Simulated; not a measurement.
**Single-point calculation of YbAgGe (part 1 of 2)**

YbAgGe (P-62m, 18 atoms in the cell), computed with DFT, r2SCAN, plane waves, PAW, no spin polarisation.

The structure was built on a prototype by a generator; it need not be a known phase.

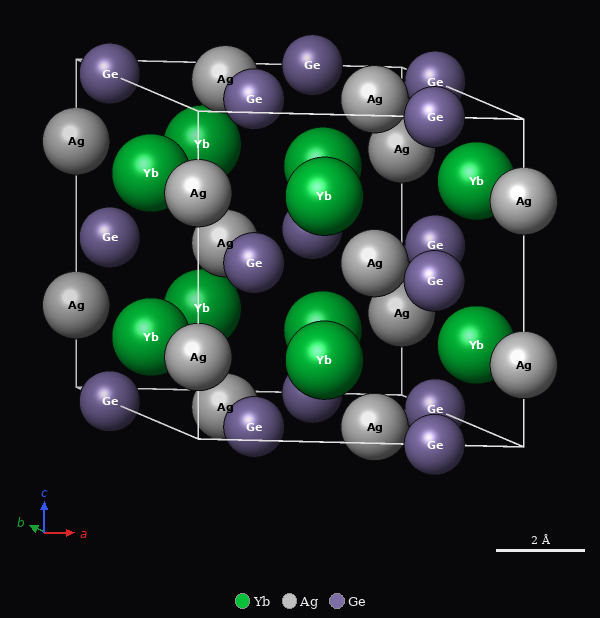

Figure 1. The structure (spheres-only view of the cell of the calculation, seen slightly off an axis).

Results in brief

```csv
quantity,value
outcome,converged
space group (tolerance 0.01 Å),P-62m (189)
electrons treated,342
free energy,−154283.3807 eV
Fermi energy,14.168 eV
gap on the k-point mesh,none (metallic)
pressure,0.00 GPa
largest force (length of the vector),0.047 eV/Å
hardware,"8 threads of Arm Neoverse V1, 24 GiB of memory available, shared host"
wall time,37 s (CPU time 4.8 min)
peak memory,4.3 GiB
```

Settings chosen away from the usual ones: scf.initial_density.chi_scale set to 0.1; scf.occupations.method set to fermi_dirac (from gaussian).

Input file
```yaml
crystal:
  lattice:
    - [-7.5555079695, 0.0, 0.0]
    - [3.7777539848, 6.5432618401, 0.0]
    - [0.0, 0.0, -7.6405774315]
  atoms:
    - { symbol: Yb, position: [0.3874230262, 0.0, 0.25] }
    - { symbol: Yb, position: [0.3874230262, 0.0, 0.75] }
    - { symbol: Yb, position: [0.6125769738, 0.6125769738, 0.25] }
    - { symbol: Yb, position: [0.6125769738, 0.6125769738, 0.75] }
    - { symbol: Yb, position: [0.0, 0.3874230262, 0.25] }
    - { symbol: Yb, position: [0.0, 0.3874230262, 0.75] }
    - { symbol: Ag, position: [0.3333333333, 0.6666666667, 0.5] }
    - { symbol: Ag, position: [0.3333333333, 0.6666666667, 0.0] }
    - { symbol: Ag, position: [0.6666666667, 0.3333333333, 0.5] }
    - { symbol: Ag, position: [0.6666666667, 0.3333333333, 0.0] }
    - { symbol: Ag, position: [0.0, 0.0, 0.25] }
    - { symbol: Ag, position: [0.0, 0.0, 0.75] }
    - { symbol: Ge, position: [0.7256952548, 0.0, 0.5] }
    - { symbol: Ge, position: [0.7256952548, 0.0, 0.0] }
    - { symbol: Ge, position: [0.2743047452, 0.2743047452, 0.5] }
    - { symbol: Ge, position: [0.2743047452, 0.2743047452, 0.0] }
    - { symbol: Ge, position: [0.0, 0.7256952548, 0.5] }
    - { symbol: Ge, position: [0.0, 0.7256952548, 0.0] }
basis:
  ecutwfc: 500
kpoints:
  mp_grid: { grid: [3, 3, 4] }
hamiltonian:
  xc: r2scan
scf:
  occupations: { method: fermi_dirac, width: 0.05 }
  initial_density: { chi_scale: 0.1 }
output:
  forces: true
  eigenvalues: true
  stress: true
```

Run as:
```bash
dft run input.yaml --threads 8 --pin off --max-ram 14336MiB --backend cpu --events-out ev --progress --plain --runs-dir out
```

The program's output
```
Engine: dft, aarch64-unknown-linux-gnu
Pseudopotentials: kind: paw
Pseudopotential: Yb, paw, valence charge 24, recommended cutoff 500 eV (meta_gga), Yb.paw
Pseudopotential: Ag, paw, valence charge 19, recommended cutoff 500 eV (meta_gga), Ag.paw
Pseudopotential: Ge, paw, valence charge 14, recommended cutoff 500 eV (meta_gga), Ge.paw
Functional definition: r2SCAN
  parameter k0 = 0.174
  parameter k1 = 0.065
  parameter a1 = 4.9479
  exchange = r2scan_x(k0 = k0, k1 = k1, a1 = a1)
  correlation = r2scan_c
Crystal: 18 atoms, lattice volume = 377.732 Å³
Basis set: ecut = 500 eV, 9561 PW (Γ), exchange–correlation on 240×240×240 points (64 copies of the dense FFT grid, shifted against one another)
Bands: 206, of which v1, the nominal top of the filled ones, is band 171 counted from 1 (170 counted from 0)
Symmetry: 24 space group operations
Space group: P-62m (ITA 189), of the structure as read, at distance tolerance 7.2e-5 Å
k-points: 9 of 36 (time reversal used)
Non-local potential: Yb, projectors of the file, l = 0: 3, l = 1: 2, l = 2: 2, l = 3: 3
Non-local potential: Ag, projectors of the file, l = 0: 3, l = 1: 2, l = 2: 2, l = 3: 1
Non-local potential: Ge, projectors of the file, l = 0: 2, l = 1: 2, l = 2: 3, l = 3: 1
PAW form: soft (Blöchl's): semilocal exchange-correlation on the pseudo side does not see the compensation charge
PAW frozen core: Yb, regenerated for the run's functional (the file was generated under x = pbe(κ = 0.804, μ = 0.2195149727645171), c = pbe(β = 0.06672455060314922))
PAW frozen core: Ag, regenerated for the run's functional (the file was generated under x = pbe(κ = 0.804, μ = 0.2195149727645171), c = pbe(β = 0.06672455060314922))
PAW frozen core: Ge, regenerated for the run's functional (the file was generated under x = pbe(κ = 0.804, μ = 0.2195149727645171), c = pbe(β = 0.06672455060314922))
PAW one-centre angular grid: Yb, 2702 points (default); XC on 160 Gauss nodes
PAW one-centre angular grid: Ag, 590 points (default); XC on 160 Gauss nodes
PAW one-centre angular grid: Ge, 590 points (default); XC on 160 Gauss nodes
Initial density: superposition of atomic densities (chi_scale 0.1, normalization cell, long waves kept (reshape's long-wave potential 0.01 eV rms))
Initial wavefunctions: pseudopotential atomic-orbital guess
Functional: x = r2scan, c = r2scan; τ floored in thin density (d = 2e-4 eV/Å³)
SCF iter   1: F=—  HF=-154285.738454 eV  |F-HF|=—  |Δ(HF+E_count)|=         —  Δρ=6.58e-2  dr2=1.97e1  dr2_τ=3.55e-1  ethr=3.10e-3  ⟨swp⟩=5.7  Hψ=7706  notcnv=0  defer=42
preconditioner: auto → Kerker (q_TF=auto, 2.683 Å⁻¹)  [metal: Δε(μ)=0.055 eV  Ē_g=13.885 eV  σ=0.050 eV  W_gap=0.26  n_scr=144 (ndim 8)  ℏωp=32.1 eV  f_vac=0.000  D(μ)=3.37/eV (n_scr^D=20)]
SCF iter   2: F=—  HF=-154296.924789 eV  |F-HF|=—  |Δ(HF+E_count)|=    1.12e1  Δρ=2.86e-1  dr2=2.90e2  dr2_τ=4.90e-1  ethr=3.10e-3  ⟨swp⟩=5.2  Hψ=3859  notcnv=0  defer=214  recentre
SCF iter   3: F=—  HF=-154285.507789 eV  |F-HF|=—  |Δ(HF+E_count)|=    1.14e1  Δρ=5.65e-2  dr2=1.36e1  dr2_τ=1.22e-1  ethr=3.10e-3  ⟨swp⟩=3.6  Hψ=4141  notcnv=0  defer=137
SCF iter   4: F=—  HF=-154284.232714 eV  |F-HF|=—  |Δ(HF+E_count)|=    1.28e0  Δρ=4.26e-2  dr2=7.90e0  dr2_τ=8.23e-2  ethr=3.10e-3  ⟨swp⟩=2.0  Hψ=2226  notcnv=0  defer=139
SCF iter   5: F=—  HF=-154283.395539 eV  |F-HF|=—  |Δ(HF+E_count)|=   8.37e-1  Δρ=1.70e-2  dr2=9.80e-1  dr2_τ=9.96e-3  ethr=2.31e-3  ⟨swp⟩=2.8  Hψ=3065  notcnv=0  defer=148
SCF iter   6: F=—  HF=-154283.534211 eV  |F-HF|=—  |Δ(HF+E_count)|=   1.39e-1  Δρ=2.95e-2  dr2=3.25e0  dr2_τ=5.20e-3  ethr=2.86e-4  ⟨swp⟩=3.0  Hψ=3854  notcnv=0  defer=209  recentre
SCF iter   7: F=—  HF=-154283.410043 eV  |F-HF|=—  |Δ(HF+E_count)|=   1.24e-1  Δρ=1.23e-2  dr2=5.80e-1  dr2_τ=2.12e-3  ethr=2.86e-4  ⟨swp⟩=3.0  Hψ=2131  notcnv=0  defer=209
SCF iter   8: F=—  HF=-154283.436138 eV  |F-HF|=—  |Δ(HF+E_count)|=   2.61e-2  Δρ=1.66e-2  dr2=1.03e0  dr2_τ=1.13e-3  ethr=1.69e-4  ⟨swp⟩=2.1  Hψ=2191  notcnv=0  defer=199
SCF iter   9: F=—  HF=-154283.433248 eV  |F-HF|=—  |Δ(HF+E_count)|=   2.89e-3  Δρ=1.59e-2  dr2=9.40e-1  dr2_τ=6.45e-4  ethr=1.69e-4  ⟨swp⟩=1.6  Hψ=1661  notcnv=0  defer=199
SCF iter  10: F=—  HF=-154283.395569 eV  |F-HF|=—  |Δ(HF+E_count)|=   3.77e-2  Δρ=8.22e-3  dr2=2.52e-1  dr2_τ=4.61e-4  ethr=1.69e-4  ⟨swp⟩=1.3  Hψ=1658  notcnv=0  defer=199
SCF iter  11: F=—  HF=-154283.380617 eV  |F-HF|=—  |Δ(HF+E_count)|=   1.50e-2  Δρ=2.30e-3  dr2=1.80e-2  dr2_τ=4.91e-5  ethr=7.38e-5  ⟨swp⟩=2.0  Hψ=2190  notcnv=0  defer=199
SCF iter  12: F=—  HF=-154283.380439 eV  |F-HF|=—  |Δ(HF+E_count)|=   1.78e-4  Δρ=1.04e-3  dr2=3.60e-3  dr2_τ=1.86e-5  ethr=5.27e-6  ⟨swp⟩=2.0  Hψ=2458  notcnv=0  defer=199
SCF iter  13: F=—  HF=-154283.380359 eV  |F-HF|=—  |Δ(HF+E_count)|=   8.04e-5  Δρ=1.33e-4  dr2=9.60e-5  dr2_τ=3.15e-6  ethr=1.05e-6  ⟨swp⟩=1.4  Hψ=1796  notcnv=0  defer=199
SCF iter  14: F=—  HF=-154283.380712 eV  |F-HF|=—  |Δ(HF+E_count)|=   3.53e-4  Δρ=7.17e-5  dr2=2.26e-5  dr2_τ=7.58e-7  ethr=2.81e-8  ⟨swp⟩=2.0  Hψ=3097  notcnv=0  defer=199
SCF iter  15: F=—  HF=-154283.380724 eV  |F-HF|=—  |Δ(HF+E_count)|=   1.19e-5  Δρ=2.43e-5  dr2=2.61e-6  dr2_τ=2.31e-7  ethr=6.62e-9  ⟨swp⟩=2.0  Hψ=2923  notcnv=0  defer=199
SCF iter  16: F=—  HF=-154283.380725 eV  |F-HF|=—  |Δ(HF+E_count)|=   6.19e-7  Δρ=1.61e-5  dr2=9.21e-7  dr2_τ=1.53e-8  ethr=7.63e-10  ⟨swp⟩=2.0  Hψ=3142  notcnv=0  defer=199
SCF iter  17: F=-154283.380725 eV  HF=-154283.380725 eV  |F-HF|=1.48e-9  |Δ(HF+E_count)|=   4.37e-8  Δρ=3.72e-6  dr2=4.70e-8  dr2_τ=4.13e-9  ethr=2.92e-11  ⟨swp⟩=11.1  Hψ=11423  notcnv=0
SCF 1 converged in 17 iterations: F = -154283.380725 eV  dr2 = 4.70e-8
  greatest PAW one-centre occupation: 1.000 electrons in one spin orbital (limit 2), on the Ag atom at site 9 (counted from 0), in its partial waves of l = 0
```

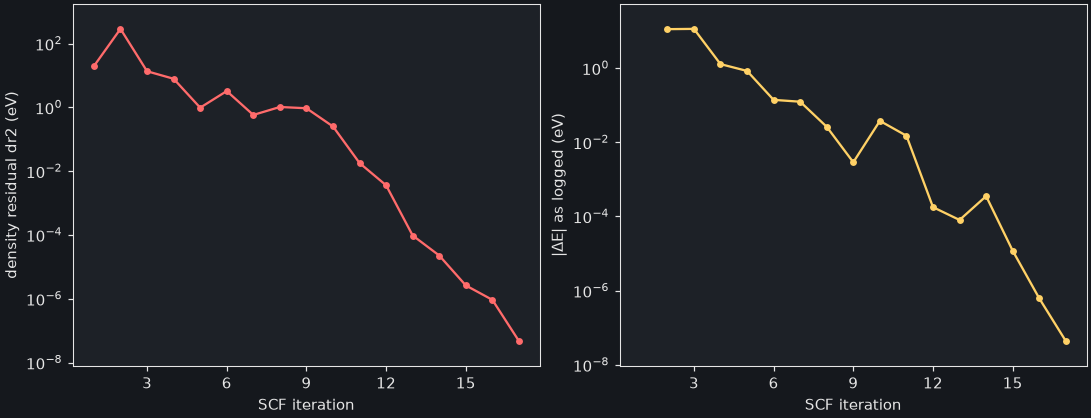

Figure 2. Convergence of the self-consistent field: density residual dr2 and size of the energy change against the SCF iteration. The residual falls unevenly and jumps up by a factor of two or more 2 times on the way down.

```
SCF converged after 17 iterations
Free energy (F): -154283.380725 eV
Harris-Foulkes:  -154283.380725 eV  (|F-HF|=1.48e-9)
Internal energy: -154283.204787 eV  (E = F + TS)
E sigma→0 (E₀):  -154283.292756 eV
Entropy (-TS):   -0.175937 eV (-9.774 meV/atom)
Fermi energy:    14.168360 eV
--- Per-component energies (eV) ---
  E_band       = -1940.307789
  E_kinetic    = 5982.637703
  E_local      = -61206.930544  (includes V_loc(G=0)·N_el)
  E_nonlocal   = 6224.486396
  E_hartree    = 26979.196587
  E_xc         = -2464.643695
  E_vxc        = -3385.369312  (∫ρ·V_xc dr)
  E_paw        = -79883.877295  (= ΣΔE_a)
  E_vpaw       = -3738.800002  (= ΣTr[D̂ρ^β])
  E_aug_tail   = 0.000462  (compensation charges beyond the density's cutoff)
  E_vtau       = 225.283582  (kinetic-family band-sum trace: ∫τ·v_τ [+ j·A + Jᵃ·Aᵃ] dr)
  E_ewald      = -49909.599181
  E_core_change = -4.475221  (= ΣΔE_core)
  E_smearing   = -0.175937  (= −TS)
  E_closure    = 0.000000  (closes the sum)
  Σ components = -154283.380725   (vs F -154283.380725, Δ=0.00e0)
--- Forces (eV/Å), atoms counted from 1 ---
  atom   1  Yb     0.00229792    -0.00000000     0.00000000
  atom   2  Yb     0.00229792    -0.00000000     0.00000000
  atom   3  Yb    -0.00114896     0.00199006     0.00000000
  atom   4  Yb    -0.00114896     0.00199006     0.00000000
  atom   5  Yb    -0.00114896    -0.00199006     0.00000000
  atom   6  Yb    -0.00114896    -0.00199006     0.00000000
  atom   7  Ag     0.00000000    -0.00000000     0.00000000
  atom   8  Ag     0.00000000    -0.00000000     0.00000000
  atom   9  Ag     0.00000000     0.00000000     0.00000000
  atom  10  Ag     0.00000000     0.00000000     0.00000000
  atom  11  Ag    -0.00000000     0.00000000     0.00000000
  atom  12  Ag    -0.00000000     0.00000000     0.00000000
  atom  13  Ge    -0.04665870     0.00000000     0.00000000
  atom  14  Ge    -0.04665870     0.00000000     0.00000000
  atom  15  Ge     0.02332935    -0.04040762     0.00000000
  atom  16  Ge     0.02332935    -0.04040762     0.00000000
  atom  17  Ge     0.02332935     0.04040762     0.00000000
  atom  18  Ge     0.02332935     0.04040762     0.00000000
  max |Σ_I F_I| component: 9.37e-17 eV/Å
--- Stress (GPa, compression-positive) ---
        0.128043      -0.000000       0.000000
       -0.000000       0.128043       0.000000
        0.000000       0.000000      -0.245669
  P = ⅓ Tr σ = 0.0035 GPa (0.035 kbar)
--- Band table (eV; the first three rows and the last of 9) ---
```
